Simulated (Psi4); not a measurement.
**C2H4AlCl (SMILES C=[CH][AlH][Cl]): HSE06/def2-SVP**

What is the vertical singlet–triplet gap of C2H4AlCl at HSE06/def2-SVP? 

The results are computed with Psi4 1.11.

## (1) The system as given

C2H4AlCl: 8 atoms, total charge 0, spin state singlet. As SMILES, `C=[CH][AlH][Cl]`. The coordinates come from a PBE0-D4/def2-TZVP relaxation. This is one conformer, not always the lowest.

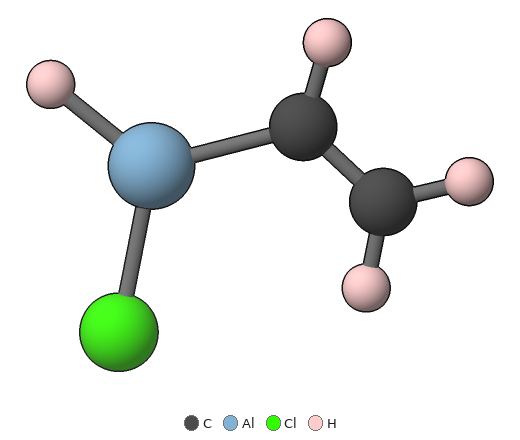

The structure, seen from a chosen angle (carbon dark grey, aluminium light blue, chlorine green, hydrogen pink).

## (2) Energy and gradient at HSE06/def2-SVP

Contents of c2h4alcl.json:

```json
{
 "schema_name": "qcschema_input",
 "schema_version": 1,
 "molecule": {
  "schema_name": "qcschema_molecule",
  "schema_version": 2,
  "symbols": ["C", "C", "Al", "Cl", "H", "H", "H", "H"],
  "geometry": [-0.68124627, 2.46382492, -0.58694893, 0.86095922, 0.90498984, 0.66197106, 0.52836742, -2.71610336, 0.40194475, -2.38899177, -4.0744385, -1.93300085, -2.18490135, 1.75801221, -1.79712954, -0.52307619, 4.51077626, -0.46600646, 2.31831601, 1.76878365, 1.83454612, 2.24461669, -4.72393737, 1.77936612],
  "molecular_charge": 0,
  "molecular_multiplicity": 1,
  "fix_symmetry": "c1",
  "fix_com": true,
  "fix_orientation": true
 },
 "driver": "gradient",
 "model": {
  "method": "hse06",
  "basis": "def2-SVP"
 },
 "keywords": {
  "puream": true,
  "e_convergence": 1e-09,
  "d_convergence": 1e-08,
  "scf_type": "pk",
  "dft_radial_points": 99,
  "dft_spherical_points": 590,
  "scf_properties": ["WIBERG_LOWDIN_INDICES", "MAYER_INDICES", "LOWDIN_CHARGES"]
 }
}
```

Command:

```sh
psi4 --qcschema c2h4alcl.json -n 1 --memory 2200MB
```

stdout:

```text
[...]
  Running in c1 symmetry.
[...]
  Nuclear repulsion =  172.957670528189368
[...]
  Multiplicity = 1
[...]
  Nalpha       = 23
  Nbeta        = 23
[...]
    Number of basis functions: 84
[...]
   @RKS iter   1:  -780.42944126698762   -3.27901e-01   7.76166e-03 ADIIS/DIIS
[...]
   @RKS iter  12:  -780.68307572710557   -2.95586e-12   1.03612e-09 DIIS
[...]
    Orbital Energies [Eh]
    ---------------------
    Doubly Occupied:
       1A   -101.649261     2A    -56.157339     3A    -10.239729
       4A    -10.214631     5A     -9.494861     6A     -7.230290
       7A     -7.226842     8A     -7.226089     9A     -4.184526
      10A     -2.721372    11A     -2.716321    12A     -2.712651
      13A     -0.806581    14A     -0.764207    15A     -0.568887
      16A     -0.469442    17A     -0.424995    18A     -0.395547
      19A     -0.339160    20A     -0.324856    21A     -0.320079
      22A     -0.287948    23A     -0.287506
[...]
  @RKS Final Energy:  -780.68307572710557
   => Energetics <=
    Nuclear Repulsion Energy =            172.9576705281893680
    One-Electron Energy =               -1421.3964742287878380
    Two-Electron Energy =                 513.0111899110751210
    DFT Exchange-Correlation Energy =     -45.2554619375821474
    Empirical Dispersion Energy =           0.0000000000000000
    VV10 Nonlocal Energy =                  0.0000000000000000
    Total Energy =                       -780.6830757271055745
[...]
 Multipole Moments:
 ------------------------------------------------------------------------------------
     Multipole            Electronic (a.u.)      Nuclear  (a.u.)        Total (a.u.)
 ------------------------------------------------------------------------------------
 L = 1.  Multiply by 2.5417464519 to convert [e a0] to [Debye]
 Dipole X            :         31.1305156          -30.8108508            0.3196648
 Dipole Y            :         81.6185068          -81.0482749            0.5702319
 Dipole Z            :         26.0894565          -25.8348237            0.2546328
 Magnitude           :                                                    0.7015611
[...]
  -Total Gradient:
     Atom            X                  Y                   Z
    ------   -----------------  -----------------  -----------------
       1        0.001629709680    -0.002015267020     0.001301293541
       2       -0.001725127299     0.006403839064    -0.001398933386
       3       -0.002076592591     0.000575382174    -0.001675527215
       4        0.002558581142     0.001269393016     0.002057092898
       5        0.004949416374     0.002147026264     0.003988836161
       6       -0.000435499254    -0.006544080902    -0.000333765041
       7       -0.004463240458    -0.002531072922    -0.003579995249
       8       -0.000445890903     0.000695779520    -0.000365984332
[...]
```

The result, in JSON:

```text
{
 "driver": "gradient",
 "model": {
  "method": "hse06",
  "basis": "def2-SVP"
 },
 "success": true,
 "return_result": [0.0016297096795613586, -0.002015267019589595, 0.0013012935412564791, -0.001725127298974588, 0.006403839064355016, -0.0013989333863749648, -0.002076592590670563, 0.0005753821741527922, -0.001675527214536815, 0.002558581142448668, 0.0012693930163204803, 0.002057092898099619, 0.004949416374250393, 0.0021470262637219295, 0.0039888361609731054, -0.00043549925420803895, -0.006544080901528748, -0.00033376504096919134, -0.00446324045750135, -0.0025310729222564887, -0.003579995248845655, -0.0004458909032105107, 0.0006957795195875194, -0.00036598433210380255],
 "properties": {
  "calcinfo_nbasis": 84,
  "calcinfo_nmo": 84,
  "calcinfo_nalpha": 23,
  "calcinfo_nbeta": 23,
  "calcinfo_natom": 8,
  "nuclear_repulsion_energy": 172.95767052818937,
  "return_energy": -780.6830757271056,
  "return_gradient": [0.0016297096795613586, -0.002015267019589595, 0.0013012935412564791, -0.001725127298974588, 0.006403839064355016, -0.0013989333863749648, -0.002076592590670563, 0.0005753821741527922, -0.001675527214536815, 0.002558581142448668, 0.0012693930163204803, 0.002057092898099619, 0.004949416374250393, 0.0021470262637219295, 0.0039888361609731054, -0.00043549925420803895, -0.006544080901528748, -0.00033376504096919134, -0.00446324045750135, -0.0025310729222564887, -0.003579995248845655, -0.0004458909032105107, 0.0006957795195875194, -0.00036598433210380255],
  "scf_one_electron_energy": -1421.3964742287878,
  "scf_two_electron_energy": 513.0111899110751,
  "scf_xc_energy": -45.25546193758215,
  "scf_dipole_moment": [0.31966484504793513, 0.5702319081792098, 0.25463282680057375],
  "scf_total_energy": -780.6830757271056,
  "scf_total_gradient": [0.0016297096795613586, -0.002015267019589595, 0.0013012935412564791, -0.001725127298974588, 0.006403839064355016, -0.0013989333863749648, -0.002076592590670563, 0.0005753821741527922, -0.001675527214536815, 0.002558581142448668, 0.0012693930163204803, 0.002057092898099619, 0.004949416374250393, 0.0021470262637219295, 0.0039888361609731054, -0.00043549925420803895, -0.006544080901528748, -0.00033376504096919134, -0.00446324045750135, -0.0025310729222564887, -0.003579995248845655, -0.0004458909032105107, 0.0006957795195875194, -0.00036598433210380255],
  "scf_iterations": 12
 }
}
```

Wall time 83 s (1 thread of AMD EPYC 7R43 (Zen 3), shared host); peak memory 1.2 GiB.

## (3) The triplet

Contents of job.dat:

```
memory 2200 MB

molecule system {
  0 3
  C
  C 1 R2
  Al 2 R3 1 A3
  Cl 3 R4 2 A4 1 D4
  H 1 R5 2 A5 3 D5
  H 1 R6 5 A6 2 D6
  H 2 R7 1 A7 5 D7
  H 3 R8 2 A8 7 D8

  R2 = 1.335391
  R3 = 1.929179
  A3 = 121.50092
  R4 = 2.103972
  A4 = 116.62629
  D4 = -0.21914
  R5 = 1.087544
  A5 = 121.76356
  D5 = 0.05819
  R6 = 1.088312
  A6 = 115.64023
  D6 = -179.99258
  R7 = 1.09028
  A7 = 117.06255
  D7 = -179.99359
  R8 = 1.576397
  A8 = 125.72749
  D8 = -0.18719
  units angstrom
  symmetry c1
}

set basis def2-SVP
set reference uks
set puream true
set e_convergence 1e-09
set d_convergence 1e-08
set scf_type pk
set dft_radial_points 99
set dft_spherical_points 590
set maxiter 100

result, w = gradient('hse06', return_wfn=True)
oeprop(w, 'DIPOLE', 'QUADRUPOLE', 'MULLIKEN_CHARGES', title='HSE06')
```

Command:

```sh
psi4 job.dat job.out -n 1
```

job.out:

```text
[...]
  Running in c1 symmetry.
[...]
  Nuclear repulsion =  172.957677669558706
[...]
  Multiplicity = 3
[...]
  Nalpha       = 24
  Nbeta        = 22
[...]
    Number of basis functions: 84
[...]
   @UKS iter   1:  -779.83925232589388    2.62288e-01   1.10263e-02 ADIIS/DIIS
[...]
   @UKS iter  15:  -780.53970345138271   -1.36424e-12   4.43708e-09 DIIS
[...]
   @S^2 Observed:                2.006324808E+00
[...]
  @UKS Final Energy:  -780.53970345138271
   => Energetics <=
    Nuclear Repulsion Energy =            172.9576776695587057
    One-Electron Energy =               -1421.1392624854483984
    Two-Electron Energy =                 512.9272166232661903
    DFT Exchange-Correlation Energy =     -45.2853352587592184
    Empirical Dispersion Energy =           0.0000000000000000
    VV10 Nonlocal Energy =                  0.0000000000000000
    Total Energy =                       -780.5397034513827066
[...]
  -Total Gradient:
     Atom            X                  Y                   Z
    ------   -----------------  -----------------  -----------------
       1        0.000041686182    -0.008949149257     0.171764165720
       2       -0.000067586719     0.015950136615    -0.166744982254
       3       -0.000029828465    -0.006427050795    -0.012764965374
       4        0.000010963574     0.003467392597     0.004886795439
       5        0.000026923938     0.003307047593     0.003940443568
       6       -0.000022214037    -0.003055602966     0.004454889237
       7        0.000024365757    -0.003517836637    -0.004936893111
       8        0.000015737680    -0.000780935230    -0.000608179844
[...]
 Multipole Moments:
 ------------------------------------------------------------------------------------
     Multipole            Electronic (a.u.)      Nuclear  (a.u.)        Total (a.u.)
 ------------------------------------------------------------------------------------
 L = 1.  Multiply by 2.5417464519 to convert [e a0] to [Debye]
 Dipole X            :         -0.0157838            0.0175329            0.0017490
 Dipole Y            :         -6.3826305            7.4197159            1.0370855
 Dipole Z            :          1.4199529           -1.6913436           -0.2713907
 Magnitude           :                                                    1.0720085
 L = 2.  Multiply by 1.3450342976 to convert [e a0^2] to [Debye ang]
 Quadrupole XX       :        -27.7133731            0.0022126          -27.7111605
 Quadrupole XY       :         -0.7545666            0.7502458           -0.0043208
[...]
```

Wall time 2.1 min (1 thread of AMD EPYC 7R43 (Zen 3), shared host); peak memory 1.2 GiB.

## (4) Outcome

At HSE06/def2-SVP:

| quantity | value |
| --- | --- |
| singlet: total energy | -780.68308 Eh |
| singlet: dipole moment | 1.78 D |
| singlet: HOMO energy | -7.82 eV |
| singlet: LUMO energy | -1.96 eV |
| singlet: HOMO–LUMO gap | 5.86 eV |
| singlet: largest force on an atom | 0.349 eV/Å |
| triplet: total energy | -780.53970 Eh |
| triplet: dipole moment | 2.72 D |
| triplet: HOMO energy (highest over α and β) | -4.06 eV |
| triplet: ⟨S²⟩ | 2.006 |
| triplet: largest force on an atom | 8.844 eV/Å |
| vertical energy of the triplet above the singlet | 3.901 eV |

What this shows: At this shape the triplet lies 3.90 eV (376 kJ/mol) above the singlet. The largest force (singlet) is 0.35 eV/Å: the shape isn't a stationary point for this species at this level. Mulliken charges (triplet) run from -0.31 on Cl4 to +0.59 on Al3.
